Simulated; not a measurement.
Abstraction of F: SiH2(CH3)F + C2H7Si → SiH2(CH3) + C2H7FSi

Species: SiH2(CH3)F, singlet; C2H7Si `CC[SiH2]`, doublet; SiH2(CH3), doublet; C2H7FSi `CC[SiH2]F`, singlet. A radical takes F: the energy is the difference in strength between two Si–F bonds in different surroundings.

Shapes, held fixed at every level: PBE0-D4/def2-TZVP. Flexible molecules stand in one conformer, not always the lowest. Programs: an electronic-structure code. The zero-point and thermal change to 298 K, harmonic and unscaled (PBE0-D4/def2-TZVP), is -0.1 kJ/mol.

| level | kind | ΔH(298 K) (kJ/mol) |
| --- | --- | --- |
| SPW92/def2-TZVPP | LDA | +1.6 |
| BHLYP-D4/def2-TZVPP | global hybrid | +1.0 |
| r2SCAN0-D4/def2-TZVPP | global hybrid | +0.9 |
| wB97M-V/def2-TZVPP | range-separated hybrid | +0.8 |
| wB97X-V/def2-TZVPP | range-separated hybrid | +0.5 |
| MP2/def2-SVP | perturbation theory | +0.1 |
| CCSD(T)/def2-SVP | coupled cluster or CI | +0.1 |
| MP2/def2-TZVPP | perturbation theory | +1.4 |

MP2/def2-TZVPP gives ΔH(298 K) = +1.4 kJ/mol; the levels span +0.1 to +1.6. That is about zero within the method's error. The median of the levels is +0.9. No measured value is set beside it here. Open shells run unrestricted unless RO is named.

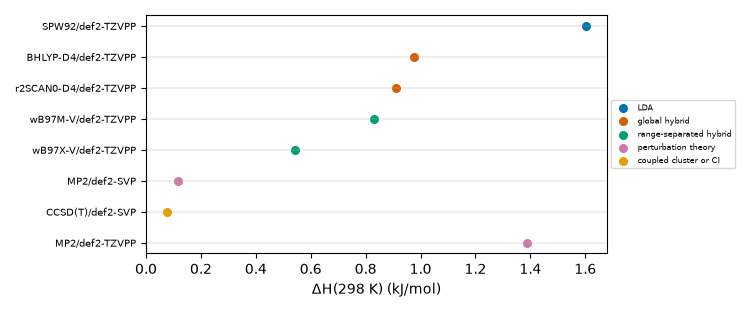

The values of the table, level by level.

Run times: 32 timed runs behind this (inputs of 7 to 11 atoms) took 1.4 s to 1.7 min of wall time each (median 5.8 s), on 2 threads of AMD EPYC 7R13 (where recorded), plus one NVIDIA H100 GPU for 3 of the runs. Some hosts and some GPUs were shared, so the times are rough. The program was a development build.
